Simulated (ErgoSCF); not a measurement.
**C12H8 (acenaphthylene): UB3LYP/4-31G**

Aim: the energy change on altering one bond length of C12H8 (acenaphthylene) at UB3LYP/4-31G, from 2 runs. 

The results are computed with ErgoSCF 3.8.

2 further runs of the same task are left out: 2 that didn't finish.

## 1. The system as given

C12H8 has 20 atoms, charge 0, and is taken as a singlet. As SMILES, `C1=Cc2cccc3cccc1c23`. The shape is that of a GFN2-xTB optimisation.

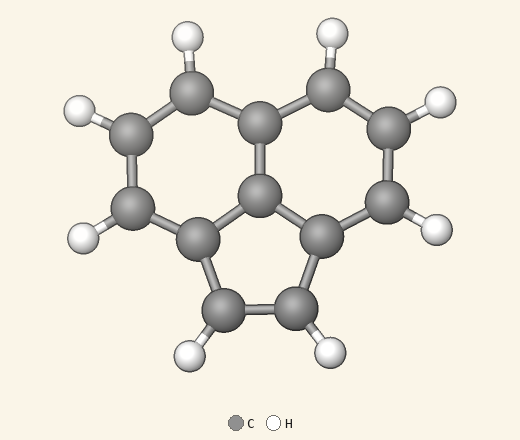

Viewed from a chosen angle; carbon grey, hydrogen white.

## 2. The energy at UB3LYP/4-31G

Contents of job.ego:

```
set_nthreads(1)
molecule_inline Angstrom
C        1.814300      -1.225630      -1.110870
C        0.669830      -1.638690      -1.701200
C       -0.461050      -0.951010      -1.091710
C       -1.823690      -0.944430      -1.251200
C       -2.592850      -0.098090      -0.425190
C       -2.041070       0.718950       0.531370
C       -0.639090       0.737460       0.723340
C        0.118390       1.498960       1.644770
C        1.486050       1.374570       1.677780
C        2.201030       0.508860       0.823860
C        1.497460      -0.243810      -0.081980
C        0.092140      -0.105950      -0.104710
H        2.810300      -1.554860      -1.347220
H        0.584000      -2.358650      -2.495210
H       -2.318700      -1.564130      -1.985320
H       -3.666000      -0.099220      -0.557130
H       -2.673940       1.349060       1.139850
H       -0.383080       2.176500       2.321110
H        2.048160       1.963690       2.389040
H        3.277810       0.456400       0.900600
EOF
scf.max_number_of_iterations = 100
scf.starting_guess_disturbance = 0.05
tmpdir = "."
spin_polarization = 0
scf.force_unrestricted = 1
scf.output_mulliken_pop = 1
basis = "4-31G"
run "B3LYP-G"
```

On the command line:

```sh
$ ergo job.ego
```

Standard output:

```text
[...]
INDF Weighted mixed functional:
[...]
INSC Energy   1 =       -274.89958877184
[...]
INDE PURIFICATION CONVERGED after 46 iterations
[...]
INDE PURIFICATION CONVERGED after 44 iterations
[...]
INDE PURIFICATION CONVERGED after 30 iterations
[...]
INDE E(LUMO) - E(HOMO) <=          0.18724750526 =          5.09526421347 eV
[...]
INSC Energy  26 =       -461.48629069284  ( diff     -0.000000000006821 )
[...]
RESC CONVERGED after  26 iterations.
RESC FINAL ENERGY:       -461.48629069284
RESC FINAL <S2> =          0.00000000004
[...]
INSC SCF: dipole_moment_x [atomic units] =      -0.08027074
INSC SCF: dipole_moment_y [atomic units] =       0.09186079
INSC SCF: dipole_moment_z [atomic units] =       0.09139371
[...]
```

Wall time 9.3 min (1 thread of Intel Xeon Platinum 8259CL at 2.50GHz (Skylake/Cascade Lake), shared host); peak memory 0.27 GiB.

## 3. The distorted shape at the same level

Contents of job.ego:

```
set_nthreads(1)
scf.force_unrestricted = 1
basis = "4-31G"
tmpdir = "."
scf.starting_guess_disturbance = 0.05
scf.max_number_of_iterations = 100
scf.output_mulliken_pop = 1
molecule_inline Angstrom
C      1.940884    -1.351662    -1.232575
C      0.796414    -1.764722    -1.822905
C     -0.334466    -1.077042    -1.213415
C     -1.697106    -1.070462    -1.372905
C     -2.466266    -0.224122    -0.546895
C     -1.914486     0.592918     0.409665
C     -0.512506     0.611428     0.601635
C      0.244974     1.372928     1.523065
C      1.612634     1.248538     1.556075
C      2.327614     0.382828     0.702155
C      1.624044    -0.369842    -0.203685
C      0.218724    -0.231982    -0.226415
H      2.936884    -1.680892    -1.468925
H      0.710584    -2.484682    -2.616915
H     -2.192116    -1.690162    -2.107025
H     -3.539416    -0.225252    -0.678835
H     -2.673940     1.349060     1.139850
H     -0.256496     2.050468     2.199405
H      2.174744     1.837658     2.267335
H      3.404394     0.330368     0.778895
EOF
run "B3LYP-G"
```

On the command line:

```sh
$ ergo job.ego
```

Standard output:

```text
[...]
INDF Weighted mixed functional:
[...]
INSC Energy   1 =       -274.79021232142
[...]
INDE PURIFICATION CONVERGED after 38 iterations
[...]
INDE PURIFICATION CONVERGED after 40 iterations
[...]
INDE PURIFICATION CONVERGED after 30 iterations
[...]
INDE E(LUMO) - E(HOMO) <=          0.16203283427 =          4.40913805904 eV
[...]
INSC Energy  26 =       -461.46682713208  ( diff     -0.000000000007958 )
[...]
RESC CONVERGED after  26 iterations.
RESC FINAL ENERGY:       -461.46682713208
RESC FINAL <S2> =          0.00000000008
[...]
INSC SCF: dipole_moment_x [atomic units] =      -0.02449924
INSC SCF: dipole_moment_y [atomic units] =       0.05490241
INSC SCF: dipole_moment_z [atomic units] =       0.05802597
[...]
```

Wall time 9.1 min (1 thread of Intel Xeon Platinum 8259CL at 2.50GHz (Skylake/Cascade Lake), shared host); peak memory 0.27 GiB.

## 4. What came out

Level: UB3LYP/4-31G.

| quantity | value |
| --- | --- |
| first shape: total energy | -461.48629 Eh |
| first shape: dipole moment | 0.39 D |
| distorted shape: total energy | -461.46683 Eh |
| distorted shape: dipole moment | 0.21 D |
| energy change with the C6–H17 bond stretched from 1.081 to 1.297 Å | 0.530 eV |

What this shows: With the C6–H17 bond stretched from 1.081 to 1.297 Å the energy rises by 0.53 eV (12.2 kcal/mol). The first shape isn't relaxed at this level, so the change isn't measured from a minimum.
